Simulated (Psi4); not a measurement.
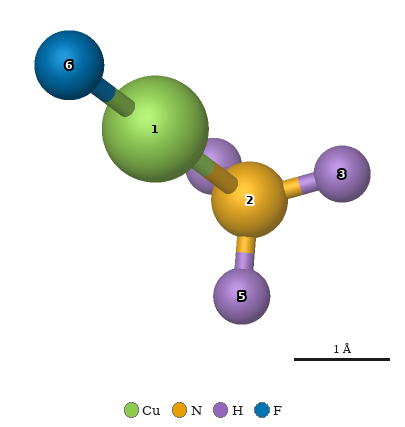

The structure (ball-and-stick view, seen at a tilt; atoms are numbered from 1 in the order of the input). Sticks mark near contacts.

CuNH$_{3}$F (charge +1): energy and gradient calculation

The run: energy and gradient calculation of CuNH$_{3}$F (Cu(NH3)F), charge +1, multiplicity 2. Method and program: SVWN5/cc-pVDZ, UKS (Psi4 1.11).

The run did not end well. The geometry is that of the parent species in another charge or spin state. The geometry comes from this level: GFN2-xTB.

### Input (input.in)
```
memory 1600 mb

molecule {
  1 2
  Cu    -0.013280     0.006460    -1.144820
  N      0.001200    -0.001310     0.749820
  H     -0.406220     0.864570     1.090040
  H      0.964500    -0.078860     1.063600
  H     -0.539400    -0.794880     1.082210
  F     -0.006800     0.004020    -2.840840
  symmetry c1
}

set globals {
  basis cc-pVDZ
  reference uks
  puream true
  e_convergence 1e-09
  d_convergence 1e-06
  scf_type pk
  dft_radial_points 99
  dft_spherical_points 590
  maxiter 150
  level_shift 0.3
  level_shift_cutoff 1e-09
}

result, w = gradient('scf', dft_functional={"name": "SVWN5", "x_functionals": {"LDA_X": {}}, "c_functionals": {"LDA_C_VWN": {}}}, return_wfn=True)
```

Command:
```bash
psi4 -i input.in -o input.out -n 1
```

### What the program printed
```
Psi4 1.11 release

gradient() will perform analytic gradient computation.

   => Loading Basis Set <=

    Name: CC-PVDZ
    Role: ORBITAL
    Keyword: BASIS

         ---------------------------------------------------------
                                   SCF
                              UKS Reference
                        1 Threads,   1525 MiB Core
         ---------------------------------------------------------

  ==> Geometry <==

    Molecular point group: c1
    Full point group: C1

    Geometry (in Angstrom), charge = 1, multiplicity = 2:

       Center              X                  Y                   Z               Mass
    ------------   -----------------  -----------------  -----------------  -----------------
         CU          -0.003891217231     0.001858766408    -0.010425167823    62.929597720000
         N            0.010588782769    -0.005911233592     1.884214832177    14.003074004430
         H           -0.396831217231     0.859968766408     2.224434832177     1.007825032230
         H            0.973888782769    -0.083461233592     2.197994832177     1.007825032230
         H           -0.530011217231    -0.799481233592     2.216604832177     1.007825032230
         F            0.002588782769    -0.000581233592    -1.706445167823    18.998403162730

  Running in c1 symmetry.

  Rotational constants: A =      6.02782  B =      0.13903  C =      0.13903 [cm^-1]
  Rotational constants: A = 180709.38254  B =   4168.09326  C =   4167.99801 [MHz]
  Nuclear repulsion =  181.852626796333482

  Charge       = 1
  Multiplicity = 2
  Electrons    = 47
  Nalpha       = 24
  Nbeta        = 23

  ==> Algorithm <==

  SCF Algorithm Type is PK.
  DIIS enabled.
  MOM disabled.
  Fractional occupation disabled.
  Guess Type is SAD.
  Energy threshold   = 1.00e-09
  Density threshold  = 1.00e-06
  Integral threshold = 1.00e-12

  ==> Primary Basis <==

  Basis Set: CC-PVDZ
    Blend: CC-PVDZ
    Number of shells: 36
    Number of basis functions: 86
    Number of Cartesian functions: 94
    Spherical Harmonics?: true
    Max angular momentum: 3

  ==> DFT Potential <==

   => LibXC <=

    Version 7.1.2

   => Composite Functional: SVWN5 <=

    Slater exchange
    Vosko, Wilk & Nusair (VWN5)

    Deriv               =              1
    GGA                 =          FALSE
    Meta                =          FALSE

    Exchange Hybrid     =          FALSE
    MP2 Hybrid          =          FALSE

   => Exchange Functionals <=

    1.0000         XC_LDA_X

   => Correlation Functionals <=

    1.0000     XC_LDA_C_VWN

   => LibXC Density Thresholds  <==

    XC_LDA_C_VWN:  1.00E-15
    XC_LDA_X:  1.00E-15

   => Molecular Quadrature <=

    Radial Scheme          =       TREUTLER
    Pruning Scheme         =           NONE
    Nuclear Scheme         =       TREUTLER

    Blocking Scheme        =         OCTREE
    BS radius alpha        =              1
    Pruning alpha          =              1
    Radial Points          =             99
    Spherical Points       =            590
    Total Points           =         335697
    Total Blocks           =           2499
    Max Points             =            256
    Max Functions          =             86
    Weights Tolerance      =       1.00E-15

  ==> Integral Setup <==

  Using in-core PK algorithm.
   Calculation information:
      Number of atoms:                   6
      Number of AO shells:              36
      Number of primitives:            233
      Number of atomic orbitals:        94
      Number of basis functions:        86

      Integral cutoff                 1.00e-12
      Number of threads:                 1

  Performing in-core PK
  Using 13998822 doubles for integral storage.
  We computed 210710 shell quartets total.
  Whereas there are 222111 unique shell quartets.

  ==> DiskJK: Disk-Based J/K Matrices <==

    J tasked:                  Yes
    K tasked:                   No
    wK tasked:                  No
    Memory [MiB]:              961
    Schwarz Cutoff:          1E-12

  Cached 100.0% of DFT collocation blocks in 0.179 [GiB].

  Minimum eigenvalue in the overlap matrix is 4.7543339871E-03.
  Reciprocal condition number of the overlap matrix is 8.3538696447E-04.
    Using symmetric orthogonalization.

  ==> Pre-Iterations <==

  SCF Guess: Superposition of Atomic Densities via on-the-fly atomic UHF (no occupation information).

   -------------------------
    Irrep   Nso     Nmo
   -------------------------
     A         86      86
   -------------------------
    Total      86      86
   -------------------------

  ==> Iterations <==

                        Total Energy        Delta E     RMS |[F,P]|

   @UKS iter SAD: -1790.94914692836505   -1.79095e+03   0.00000e+00
   @UKS iter   1: -1788.94378910739988    2.00536e+00   5.12421e-02 DIIS/ADIIS/SHIFT
   @UKS iter   2: -1751.25481109256270    3.76890e+01   1.07250e-01 ADIIS/SHIFT
   @UKS iter   3: -1768.59627298152554   -1.73415e+01   8.61947e-02 DIIS/ADIIS/SHIFT
   @UKS iter   4: -1790.25059031638193   -2.16543e+01   3.95856e-02 DIIS/ADIIS/SHIFT
   @UKS iter   5: -1792.30876146418063   -2.05817e+00   1.63436e-02 DIIS/ADIIS/SHIFT
   @UKS iter   6: -1792.67192436635787   -3.63163e-01   5.61515e-03 DIIS/ADIIS/SHIFT
   @UKS iter   7: -1792.77704296817546   -1.05119e-01   3.01136e-03 DIIS/ADIIS/SHIFT
   @UKS iter   8: -1792.77284200012059    4.20097e-03   4.60644e-03 DIIS/ADIIS/SHIFT
   @UKS iter   9: -1792.75305461770517    1.97874e-02   5.91694e-03 DIIS/ADIIS/SHIFT
[... 131 lines of further cycles ...]
   @UKS iter 141: -1792.84157144281744   -6.19377e-05   1.87811e-04 DIIS/ADIIS/SHIFT
   @UKS iter 142: -1792.84159629655369   -2.48537e-05   1.99073e-04 DIIS/ADIIS/SHIFT
   @UKS iter 143: -1792.84167872616922   -8.24296e-05   1.34636e-04 DIIS/ADIIS/SHIFT
   @UKS iter 144: -1792.84174141667586   -6.26905e-05   8.89560e-05 DIIS/SHIFT
   @UKS iter 145: -1792.84179625445404   -5.48378e-05   3.53027e-05 DIIS/SHIFT
   @UKS iter 146: -1792.84183407527053   -3.78208e-05   2.78816e-05 DIIS/SHIFT
   @UKS iter 147: -1792.84186921866763   -3.51434e-05   3.13449e-05 DIIS/SHIFT
   @UKS iter 148: -1792.84190527364353   -3.60550e-05   2.97723e-05 DIIS/SHIFT
   @UKS iter 149: -1792.84194093489032   -3.56612e-05   3.25529e-05 DIIS/SHIFT
   @UKS iter 150: -1792.84197351385501   -3.25790e-05   5.06525e-05 DIIS/SHIFT

PsiException: Could not converge SCF iterations in 150 iterations.

  Failed to converge.

psi4.driver.p4util.exceptions.SCFConvergenceError: Could not converge SCF iterations in 150 iterations.

Printing out the relevant lines from the Psithon --> Python processed input file:
    core.set_global_option("DFT_RADIAL_POINTS", 99)
    core.set_global_option("DFT_SPHERICAL_POINTS", 590)
    core.set_global_option("MAXITER", 150)
    core.set_global_option("LEVEL_SHIFT", 0.3)
    core.set_global_option("LEVEL_SHIFT_CUTOFF", 1e-09)
--> result, w = gradient('scf', dft_functional={"name": "SVWN5", "x_functionals": {"LDA_X": {}}, "c_functionals": {"LDA_C_VWN": {}}}, return_wfn=True)

!-------------------------------------------------------!
!                                                       !
!  Could not converge SCF iterations in 150 iterations. !
!                                                       !
!-------------------------------------------------------!

    Psi4 run time: 0:03:55.50
```

### What the run reported

```csv
quantity,value
outcome,not converged
hardware,"1 thread of Intel Xeon (Sapphire Rapids), 64 GiB of memory available, shared host"
wall time,4 min
peak memory,1.5 GiB
```

### What went wrong

The run did not converge: “Could not converge SCF iterations in 150 iterations.” Its last values are not results. The record of the run, not the program, notes: occupations held by overlap or a lasting level shift; may not be the lowest state.
